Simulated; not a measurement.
Geometry relaxation of CdBr₆

CdBr₆ (Im-3m, 7 atoms in the cell), computed with DFT, PBEsol, plane waves, PAW.

The structure was made by a generator, so it may or may not be a known phase. The run did not end well.

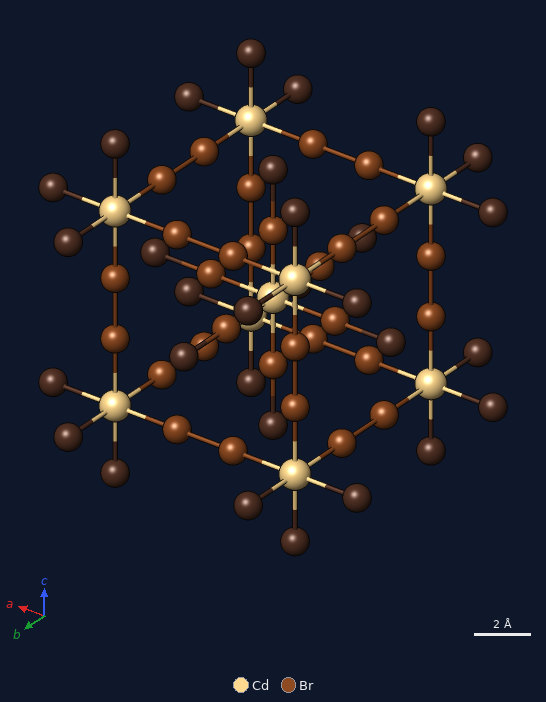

Fig. 1: The structure as given in the input (ball-and-stick view of the cell 2 times as large as that of the calculation, set on its symmetry axes, seen at an oblique angle; neighbours outside the cell are drawn fainter). An atom can appear more than once, as a periodic image.

Input:
```yaml
crystal:
  lattice:
    - [-4.0397522612, 4.0397522612, 4.0397522612]
    - [4.0397522612, -4.0397522612, 4.0397522612]
    - [4.0397522612, 4.0397522612, -4.0397522612]
  atoms:
    - { symbol: Cd, position: [0.0, 0.0, 0.0] }
    - { symbol: Br, position: [0.0, 0.3445067569, 0.3445067569] }
    - { symbol: Br, position: [0.0, 0.6554932431, 0.6554932431] }
    - { symbol: Br, position: [0.3445067569, 0.0, 0.3445067569] }
    - { symbol: Br, position: [0.6554932431, 0.0, 0.6554932431] }
    - { symbol: Br, position: [0.3445067569, 0.3445067569, 0.0] }
    - { symbol: Br, position: [0.6554932431, 0.6554932431, 0.0] }
basis:
  precision: f64
kpoints:
  mp_grid: { grid: [8, 8, 8] }
hamiltonian:
  xc: pbesol
scf:
  occupations: { method: gaussian, width: 0.1 }
  algorithm: direct_min
  eigensolver: { kind: davidson }
output:
  forces: true
  eigenvalues: true
  stress: true
relax:
  adjacent_minimum: "off"
  f_tol: 0.01
  max_steps: 80
  cell: { stress_tol: 0.05 }
```

Launched with:
```bash
dft run input.yaml --threads 1 --pin off --max-ram 2560MiB --backend cpu --events-out ev --progress --plain --runs-dir out
```

Log:
```
Engine: dft, x86_64-unknown-linux-gnu
Pseudopotentials: kind: paw
Pseudopotential: Cd, paw, valence charge 20, recommended cutoff 420 eV (normal), Cd.paw
Pseudopotential: Br, paw, valence charge 7, recommended cutoff 420 eV (normal), Br.paw
Functional definition: PBEsol
  exchange = pbesol_x
  correlation = pbesol_c
Crystal: 7 atoms, lattice volume = 263.709 Å³
Basis set: ecut = 420 eV, 5233 PW (Γ), exchange–correlation on 96×96×96 points (8 copies of the dense FFT grid, shifted against one another)
Bands: 38, of which v1, the nominal top of the filled ones, is band 31 counted from 1 (30 counted from 0)
Symmetry: 48 space group operations
Space group: Im-3m (ITA 229), of the structure as read, at distance tolerance 6.4e-5 Å
k-points: 29 of 512
Non-local potential: Cd, projectors of the file, l = 0: 3, l = 1: 2, l = 2: 2, l = 3: 1
Non-local potential: Br, projectors of the file, l = 0: 2, l = 1: 2, l = 2: 2
PAW form: soft (Blöchl's): semilocal exchange-correlation on the pseudo side does not see the compensation charge
PAW frozen core: Cd, regenerated for the run's functional, and the local potential with it (the file was generated under x = pbe(κ = 0.804, μ = 0.2195149727645171), c = pbe(β = 0.06672455060314922))
PAW frozen core: Br, regenerated for the run's functional, and the local potential with it (the file was generated under x = pbe(κ = 0.804, μ = 0.2195149727645171), c = pbe(β = 0.06672455060314922))
PAW one-centre angular grid: Cd, 590 points (default); XC on 64 Gauss nodes
PAW one-centre angular grid: Br, 110 points (default); XC on 64 Gauss nodes
Initial density: superposition of atomic densities (neutral atoms: chi_scale 0, normalization atom), corrected by the library's trained network
Initial wavefunctions: pseudopotential atomic-orbital guess
Functional: x = pbesol(κ = 0.804, μ = 0.12345679012345678), c = pbesol(β = 0.046)
SCF iter   1: F=—  HF=-24602.895899 eV  |F-HF|=—  |Δ(HF+E_count)|=         —  Δρ=2.67e-3  dr2=4.93e-2  ethr=1.77e-3  ⟨swp⟩=14.4  Hψ=5182  notcnv=0
preconditioner: auto → Kerker (q_TF=auto, 2.143 Å⁻¹)  [metal: Δε(μ)=0.064 eV  Ē_g=10.449 eV  σ=0.100 eV  W_gap=0.34  n_scr=42 (ndim 8)  ℏωp=16.8 eV  f_vac=0.125  D(μ)=1.47/eV (n_scr^D=0)]
SCF iter   2: F=—  HF=-24602.887195 eV  |F-HF|=—  |Δ(HF+E_count)|=   8.70e-3  Δρ=1.13e-3  dr2=7.14e-3  ethr=7.95e-5  ⟨swp⟩=4.2  Hψ=2759  notcnv=0  defer=20
preconditioner: auto → Resta (q_TF=auto, 2.143 Å⁻¹)  ε∞=3.6  [insulator: Δε(μ)=0.115 eV  Ē_g=10.466 eV  σ=0.100 eV  W_gap=0.58  n_scr=42 (ndim 8)  ℏωp=16.8 eV  f_vac=0.121  D(μ)=0.97/eV (n_scr^D=0)  ε∞_Penn≈3.6]
iter 3 solved again at ethr=8.49e-7 eV; its pass at ethr=1.15e-5 eV (dr2=5.26e-4 eV) is discarded
SCF iter   3: F=—  HF=-24602.885295 eV  |F-HF|=—  |Δ(HF+E_count)|=   1.90e-3  Δρ=4.89e-4  dr2=5.41e-4  ethr=8.49e-7  ⟨swp⟩=2.8  Hψ=4265  notcnv=0
SCF iter   4: F=—  HF=-24602.885107 eV  |F-HF|=—  |Δ(HF+E_count)|=   1.88e-4  Δρ=6.65e-5  dr2=3.36e-5  ethr=8.49e-7  ⟨swp⟩=3.0  Hψ=2104  notcnv=0
SCF iter   5: F=—  HF=-24602.885097 eV  |F-HF|=—  |Δ(HF+E_count)|=   1.02e-5  Δρ=2.34e-5  dr2=1.20e-6  ethr=5.43e-8  ⟨swp⟩=3.0  Hψ=2094  notcnv=0
SCF iter   6: F=—  HF=-24602.885097 eV  |F-HF|=—  |Δ(HF+E_count)|=   3.08e-7  Δρ=3.34e-6  dr2=7.43e-8  ethr=1.94e-9  ⟨swp⟩=3.6  Hψ=2397  notcnv=0
SCF iter   7: F=-24602.885097 eV  HF=-24602.885097 eV  |F-HF|=7.20e-9  |Δ(HF+E_count)|=   1.64e-8  Δρ=1.68e-6  dr2=7.93e-9  ethr=1.20e-10  ⟨swp⟩=3.0  Hψ=2541  notcnv=0
SCF 1 converged in 7 iterations: F = -24602.885097 eV  dr2 = 7.93e-9
  Residual-converged pass: ⟨swp⟩=3.0  Hψ=2434  notcnv=0  max |occ|·‖R‖ = 6.5e-6 eV (tolerance 6.7e-6 eV)  dr2=8.05e-9  dr2_onsite=4.83e-10  max |Δocc| = 8.9e-9
  greatest PAW one-centre occupation: 1.000 electrons in one spin orbital (limit 2), on the Cd atom at site 0 (counted from 0), in its partial waves of l = 0
relax step   1: F+E_penalty+E_count = -24602.88509675 eV  Δ(F+E_penalty+E_count) = +0.000e0 eV  max|allowed force component| = 3.479e-3 eV/Å  Δτ_max = 0.0000 Å  P = -1.513 GPa  Ω = 263.709 Å³  (7 SCF iters, dr2 threshold 1.00e-7 eV, accepted)
Crystal: 7 atoms, lattice volume = 240.403 Å³
Basis set: ecut = 420 eV, 4729 PW (Γ), exchange–correlation on 96×96×96 points (8 copies of the dense FFT grid, shifted against one another)
Initial density: handed on by an earlier stage of this run
Initial wavefunctions: those handed on with the density
iter 1 solved again at ethr=1.41e-4 eV; its pass at ethr=1.00e-1 eV (dr2=8.74e-2 eV) is discarded
SCF iter   1: F=—  HF=-24603.003449 eV  |F-HF|=—  |Δ(HF+E_count)|=         —  Δρ=3.26e-3  dr2=8.87e-2  ethr=1.41e-4  ⟨swp⟩=8.3  Hψ=6424  notcnv=0
preconditioner: auto → LDOS  [metal: Δε(μ)=0.031 eV  Ē_g=10.875 eV  σ=0.100 eV  W_gap=0.17  n_scr=42 (ndim 8)  ℏωp=17.6 eV  f_vac=0.078  D(μ)=1.74/eV (n_scr^D=12)  β→1.0]
SCF iter   2: F=—  HF=-24602.988456 eV  |F-HF|=—  |Δ(HF+E_count)|=   1.50e-2  Δρ=2.47e-3  dr2=3.44e-2  ethr=1.41e-4  ⟨swp⟩=3.9  Hψ=2861  notcnv=0
preconditioner: auto → Kerker (q_TF=auto, 2.177 Å⁻¹)  [metal: Δε(μ)=0.065 eV  Ē_g=10.841 eV  σ=0.100 eV  W_gap=0.35  n_scr=42 (ndim 8)  ℏωp=17.6 eV  f_vac=0.082  D(μ)=1.52/eV (n_scr^D=0)  β→0.5]
iter 3 solved again at ethr=8.97e-7 eV; its pass at ethr=5.56e-5 eV (dr2=5.56e-4 eV) is discarded
SCF iter   3: F=—  HF=-24602.978511 eV  |F-HF|=—  |Δ(HF+E_count)|=   9.94e-3  Δρ=4.01e-4  dr2=5.74e-4  ethr=8.97e-7  ⟨swp⟩=3.1  Hψ=4188  notcnv=0
SCF iter   4: F=—  HF=-24602.978282 eV  |F-HF|=—  |Δ(HF+E_count)|=   2.29e-4  Δρ=6.25e-6  dr2=8.95e-8  ethr=8.97e-7  ⟨swp⟩=2.0  Hψ=2022  notcnv=0
SCF iter   5: F=-24602.978283 eV  HF=-24602.978283 eV  |F-HF|=1.67e-8  |Δ(HF+E_count)|=   5.51e-7  Δρ=2.96e-6  dr2=1.96e-8  ethr=1.44e-10  ⟨swp⟩=5.0  Hψ=3855  notcnv=0
SCF 2 converged in 5 iterations: F = -24602.978283 eV  dr2 = 1.96e-8
  Residual-converged pass: ⟨swp⟩=2.0  Hψ=1563  notcnv=0  max |occ|·‖R‖ = 1.8e-5 eV (tolerance 1.8e-5 eV)  dr2=1.98e-8  dr2_onsite=1.66e-9  max |Δocc| = 6.5e-10
relax step   2: F+E_penalty+E_count = -24602.97828271 eV  Δ(F+E_penalty+E_count) = -9.319e-2 eV  max|allowed force component| = 3.909e-3 eV/Å  Δτ_max = 0.0245 Å  P = +0.505 GPa  Ω = 240.403 Å³  energy of the carried Pulay correction = +2.159e-3 eV  (5 SCF iters, dr2 threshold 7.00e-7 eV, accepted)
Crystal: 7 atoms, lattice volume = 245.799 Å³
Basis set: ecut = 420 eV, 4753 PW (Γ), exchange–correlation on 96×96×96 points (8 copies of the dense FFT grid, shifted against one another)
iter 1 solved again at ethr=1.67e-5 eV; its pass at ethr=1.00e-1 eV (dr2=1.04e-2 eV) is discarded
SCF iter   1: F=—  HF=-24602.985735 eV  |F-HF|=—  |Δ(HF+E_count)|=         —  Δρ=7.59e-4  dr2=5.12e-3  ethr=1.67e-5  ⟨swp⟩=7.5  Hψ=6109  notcnv=0
preconditioner: auto → Kerker (q_TF=auto, 2.169 Å⁻¹)  [metal: Δε(μ)=0.080 eV  Ē_g=10.752 eV  σ=0.100 eV  W_gap=0.43  n_scr=42 (ndim 8)  ℏωp=17.4 eV  f_vac=0.088  D(μ)=1.37/eV (n_scr^D=0)]
SCF iter   2: F=—  HF=-24602.985012 eV  |F-HF|=—  |Δ(HF+E_count)|=   7.22e-4  Δρ=6.23e-4  dr2=2.39e-3  ethr=8.26e-6  ⟨swp⟩=3.0  Hψ=2587  notcnv=0
iter 3 solved again at ethr=5.20e-8 eV; its pass at ethr=3.85e-6 eV (dr2=3.22e-5 eV) is discarded
SCF iter   3: F=—  HF=-24602.984316 eV  |F-HF|=—  |Δ(HF+E_count)|=   6.96e-4  Δρ=9.41e-5  dr2=3.31e-5  ethr=5.20e-8  ⟨swp⟩=3.0  Hψ=4161  notcnv=0
SCF iter   4: F=-24602.984303 eV  HF=-24602.984303 eV  |F-HF|=7.65e-9  |Δ(HF+E_count)|=   1.30e-5  Δρ=2.51e-6  dr2=1.66e-8  ethr=5.20e-8  ⟨swp⟩=2.0  Hψ=2019  notcnv=0
SCF 3 converged in 4 iterations: F = -24602.984303 eV  dr2 = 1.66e-8
  Residual-converged pass: ⟨swp⟩=4.0  Hψ=3295  notcnv=0  max |occ|·‖R‖ = 1.6e-5 eV (tolerance 1.7e-5 eV)  dr2=1.78e-8  dr2_onsite=7.26e-10  max |Δocc| = 6.2e-9
relax step   3: F+E_penalty+E_count = -24602.98430290 eV  Δ(F+E_penalty+E_count) = -6.020e-3 eV  max|allowed force component| = 1.627e-2 eV/Å  Δτ_max = 0.0056 Å  P = -0.082 GPa  Ω = 245.799 Å³  energy of the carried Pulay correction = +1.641e-3 eV  (4 SCF iters, dr2 threshold 6.38e-7 eV, accepted)
Crystal: 7 atoms, lattice volume = 244.851 Å³
iter 1 solved again at ethr=2.12e-6 eV; its pass at ethr=1.00e-1 eV (dr2=1.32e-3 eV) is discarded
SCF iter   1: F=—  HF=-24602.984765 eV  |F-HF|=—  |Δ(HF+E_count)|=         —  Δρ=2.64e-4  dr2=1.90e-4  ethr=2.12e-6  ⟨swp⟩=7.2  Hψ=5827  notcnv=0
preconditioner: auto → Kerker (q_TF=auto, 2.170 Å⁻¹)  [metal: Δε(μ)=0.062 eV  Ē_g=10.773 eV  σ=0.100 eV  W_gap=0.34  n_scr=42 (ndim 8)  ℏωp=17.4 eV  f_vac=0.087  D(μ)=1.54/eV (n_scr^D=0)]
SCF iter   2: F=—  HF=-24602.984727 eV  |F-HF|=—  |Δ(HF+E_count)|=   3.79e-5  Δρ=1.05e-4  dr2=6.50e-5  ethr=3.06e-7  ⟨swp⟩=3.0  Hψ=2508  notcnv=0
iter 3 solved again at ethr=3.03e-9 eV; its pass at ethr=1.05e-7 eV (dr2=1.88e-6 eV) is discarded
SCF iter   3: F=—  HF=-24602.984707 eV  |F-HF|=—  |Δ(HF+E_count)|=   1.93e-5  Δρ=2.99e-5  dr2=2.39e-6  ethr=3.03e-9  ⟨swp⟩=4.0  Hψ=4357  notcnv=0
eigensolver tolerance schedule calibrated: the retry pair's looser diagonalisation under-reported the residual by θ = 0.21 (0.14/decade); ethr = c·dr2/N_el runs at the constant in force after the calibration composes with the one it found (an armed cap, an earlier calibration), c = 5.2e-2
SCF iter   4: F=—  HF=-24602.984707 eV  |F-HF|=—  |Δ(HF+E_count)|=   8.31e-7  Δρ=3.50e-6  dr2=7.72e-8  ethr=2.01e-9  ⟨swp⟩=3.0  Hψ=2136  notcnv=0
```

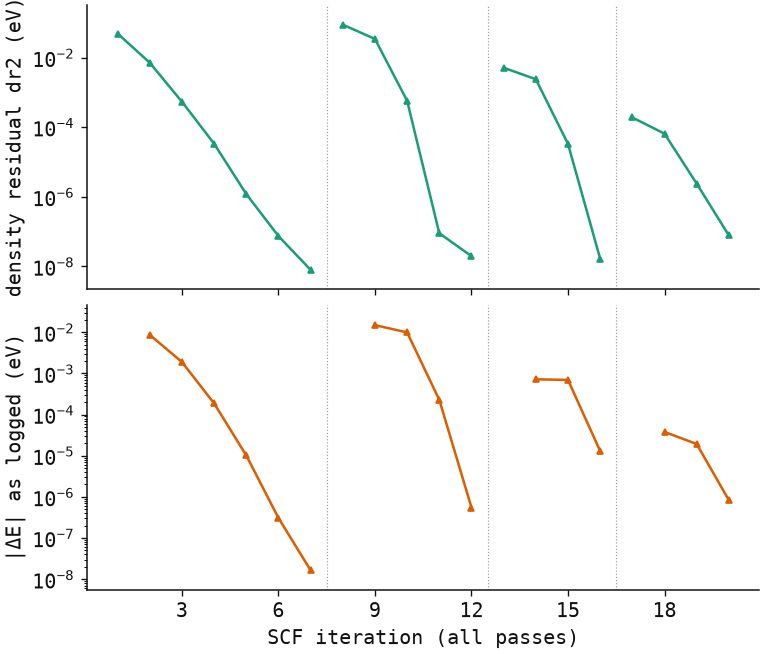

Fig. 2: Convergence of the self-consistent field: density residual dr2 and size of the energy change against the SCF iteration. Dotted lines part the SCF passes that the log prints in full.

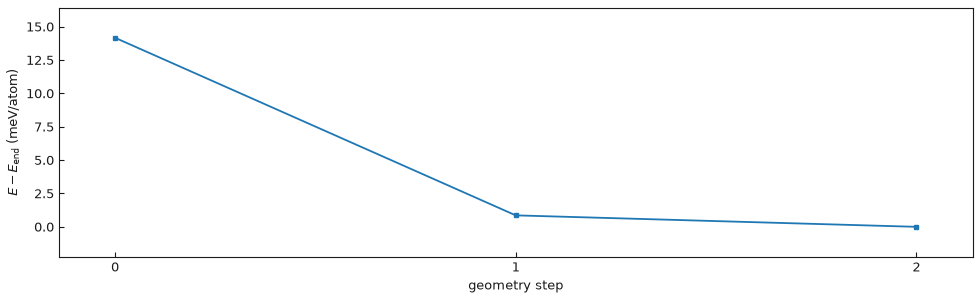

Fig. 3: Progress of the relaxation, step by step (the first geometry is step 0 here and step 1 in the log).

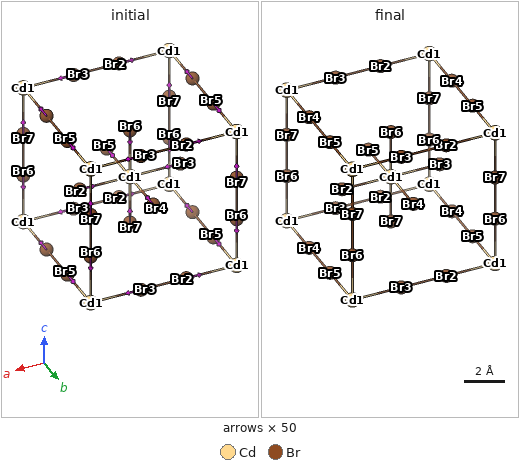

Fig. 4: Before (left) and after (right) the relaxation, at one scale (ball-and-stick view of the cell 2 times as large as that of the calculation, set on its symmetry axes, seen at an oblique angle). The pink arrows give the displacements (without the part carried along by the change of the cell), magnified 50 times. The run was cut off at its time limit before the relaxation converged, so the last structure is only a point on the way. After 2 geometry steps the energy has fallen by 14.2 meV per atom. The largest force component goes from 0.0035 to 0.016 eV/Å. The pressure goes from −1.51 to −0.08 GPa. The largest moves relative to the cell, 0.018 Å, are those of Br2, Br3, Br4, Br5, Br6 and Br7. Cd stays in place. The volume changes by −6.8 %, with a = b = c 8.080 → 7.892 Å (−2.3 %). Distances before and after: Cd1–Br2 2.783 → 2.700 Å, Br2–Br3 2.513 → 2.491 Å. The space group stays Im-3m (No. 229). (Atoms are counted from 1 in the order of the input.)

```
Step cancelled. What follows is not a result of the run: it is the report of the last solve that finished, which converged after 4 SCF iterations.
Free energy (F): -24602.984303 eV
Harris-Foulkes:  -24602.984303 eV  (|F-HF|=7.65e-9)
Internal energy: -24602.977233 eV  (E = F + TS)
E sigma→0 (E₀):  -24602.980768 eV
Entropy (-TS):   -0.007070 eV (-1.010 meV/atom)
Fermi energy:    1.680223 eV
--- Per-component energies (eV) ---
  E_band       = -789.388864
  E_kinetic    = 1295.954345
  E_local      = -6846.879997  (includes V_loc(G=0)·N_el)
  E_nonlocal   = 459.642045
  E_hartree    = 2873.104177
  E_xc         = -1735.872113
  E_vxc        = -833.102875  (∫ρ·V_xc dr)
  E_paw        = -17232.475600  (= ΣΔE_a)
  E_vpaw       = -611.210395  (= ΣTr[D̂ρ^β])
  E_aug_tail   = 0.000007  (compensation charges beyond the density's cutoff)
  E_ewald      = -3417.345677
  E_core_change = 0.895582  (= ΣΔE_core)
  E_smearing   = -0.007070  (= −TS)
  E_closure    = 0.000000  (closes the sum)
  Σ components = -24602.984303   (vs F -24602.984303, Δ=0.00e0)
--- Forces (eV/Å), atoms counted from 1 ---
  atom   1  Cd     0.00000000    -0.00000000    -0.00000000
  atom   2  Br    -0.01626595     0.00000000     0.00000000
  atom   3  Br     0.01626595    -0.00000000    -0.00000000
  atom   4  Br    -0.00000000    -0.01626595     0.00000000
  atom   5  Br     0.00000000     0.01626595     0.00000000
  atom   6  Br     0.00000000     0.00000000    -0.01626595
  atom   7  Br    -0.00000000     0.00000000     0.01626595
  max |Σ_I F_I| component: 9.25e-18 eV/Å
--- Stress (GPa, compression-positive) ---
       -0.097001      -0.000000      -0.000000
        0.000000      -0.097001      -0.000000
        0.000000       0.000000      -0.097001
  P = ⅓ Tr σ = -0.0970 GPa (-0.970 kbar)
--- Band table (eV; the first three rows and the last of 29) ---
  k-point 0: bands = ["-100.2343", "-61.3254", "-61.3254", "-61.3254", "-13.4367", "-13.1090", "-13.1090", "-11.4885", "-11.4885", "-11.4885", "-6.6033", "-6.6033", "-6.2187", "-6.2187", "-6.2187", "-4.4662", "-1.6192", "-1.6192", "-0.7499", "-0.7499", "-0.7499", "-0.2347", "-0.2347", "-0.2347", "0.4139", "0.4139", "0.4139", "1.6364", "1.6364", "1.6364", "1.7115", "1.7115", "1.7115", "4.4271", "6.9420", "9.5959", "9.5959", "9.5959"]
  k-point 1: bands = ["-100.2343", "-61.3254", "-61.3254", "-61.3254", "-13.4176", "-13.1146", "-13.1130", "-11.5204", "-11.4888", "-11.4861", "-6.5892", "-6.5582", "-6.2190", "-6.2189", "-6.2184", "-4.3669", "-1.8936", "-1.7288", "-0.7868", "-0.7669", "-0.7052", "-0.2433", "-0.2040", "-0.1145", "0.4190", "0.4805", "0.4915", "1.4563", "1.4790", "1.5061", "1.6070", "1.8301", "1.9846", "4.8048", "7.1047", "9.4350", "9.4917", "9.6659"]
  k-point 2: bands = ["-100.2343", "-61.3254", "-61.3254", "-61.3254", "-13.3655", "-13.1330", "-13.1226", "-11.5978", "-11.4897", "-11.4804", "-6.5582", "-6.4412", "-6.2199", "-6.2195", "-6.2179", "-4.0780", "-2.4031", "-2.0427", "-0.8637", "-0.7863", "-0.5821", "-0.2804", "-0.1156", "0.0120", "0.4158", "0.5953", "0.6846", "1.0371", "1.2905", "1.3288", "1.5184", "1.9268", "2.5209", "5.6399", "7.5471", "9.1128", "9.2284", "9.7002"]
  k-point 28: bands = ["-100.2343", "-61.3254", "-61.3254", "-61.3254", "-13.2820", "-13.1873", "-13.1873", "-11.4939", "-11.4939", "-11.4939", "-6.6090", "-6.6090", "-6.2168", "-6.2168", "-6.2168", "-4.4170", "-1.6298", "-1.6298", "-1.0835", "-1.0835", "-1.0835", "0.2176", "0.2176", "0.2176", "0.6291", "0.6291", "0.6291", "1.5240", "1.5240", "1.5240", "1.5455", "1.5455", "1.5455", "4.4301", "8.6500", "8.6500", "9.2795", "9.2795"]
End of that report.
Error: SIGTERM received: cancelled by the caller after 4 completed SCF iterations
```

Trajectory as extended XYZ (Å, eV, eV/Å), 3 frames, from step=1 to step=3:
```
7
Lattice="-4.0398 4.0398 4.0398 4.0398 -4.0398 4.0398 4.0398 4.0398 -4.0398" Properties=species:S:1:pos:R:3:forces:R:3 step=1 energy=-24602.88510 pressure_GPa=-1.51
Cd    0.0000    0.0000    0.0000    0.0000   0.0000   0.0000
Br    2.7834    0.0000    0.0000   -0.0035   0.0000   0.0000
Br    5.2961    0.0000    0.0000    0.0035   0.0000   0.0000
Br    0.0000    2.7834    0.0000    0.0000  -0.0035   0.0000
Br    0.0000    5.2961    0.0000    0.0000   0.0035   0.0000
Br    0.0000    0.0000    2.7834    0.0000   0.0000  -0.0035
Br    0.0000    0.0000    5.2961    0.0000   0.0000   0.0035
7
Lattice="-3.9171 3.9171 3.9171 3.9171 -3.9171 3.9171 3.9171 3.9171 -3.9171" Properties=species:S:1:pos:R:3:forces:R:3 step=2 energy=-24602.97828 pressure_GPa=0.51
Cd    0.0000    0.0000    0.0000    0.0000   0.0000   0.0000
Br    2.6752    0.0000    0.0000   -0.0039   0.0000   0.0000
Br    5.1590    0.0000    0.0000    0.0039   0.0000   0.0000
Br    0.0000    2.6752    0.0000    0.0000  -0.0039   0.0000
Br    0.0000    5.1590    0.0000    0.0000   0.0039   0.0000
Br    0.0000    0.0000    2.6752    0.0000   0.0000  -0.0039
Br    0.0000    0.0000    5.1590    0.0000   0.0000   0.0039
7
Lattice="-3.9461 3.9461 3.9461 3.9461 -3.9461 3.9461 3.9461 3.9461 -3.9461" Properties=species:S:1:pos:R:3:forces:R:3 step=3 energy=-24602.98430 pressure_GPa=-0.08
Cd    0.0000    0.0000    0.0000    0.0000   0.0000   0.0000
Br    2.7005    0.0000    0.0000   -0.0163   0.0000   0.0000
Br    5.1918    0.0000    0.0000    0.0163   0.0000   0.0000
Br    0.0000    2.7005    0.0000    0.0000  -0.0163   0.0000
Br    0.0000    5.1918    0.0000    0.0000   0.0163   0.0000
Br    0.0000    0.0000    2.7005    0.0000   0.0000  -0.0163
Br    0.0000    0.0000    5.1918    0.0000   0.0000   0.0163
```

What the run reported:

```csv
quantity,value
outcome,stopped at the time limit
space group (tolerance 0.01 Å),Im-3m (229)
final cell,"a = 6.835 Å, b = 6.835 Å, c = 6.835 Å, α = 109.47°, β = 109.47°, γ = 109.47°"
hardware,"1 thread of Intel Xeon (Granite Rapids), 16 GiB of memory available, shared host"
wall time,1.8 min
peak memory,0.92 GiB
```

Settings chosen away from the usual ones: hamiltonian.xc set to pbesol (from pbe); scf.algorithm set to direct_min; scf.eigensolver.kind set to davidson; basis.precision set to f64; basis.ecutwfc removed. The run was cut off by its time limit, so the output is incomplete.
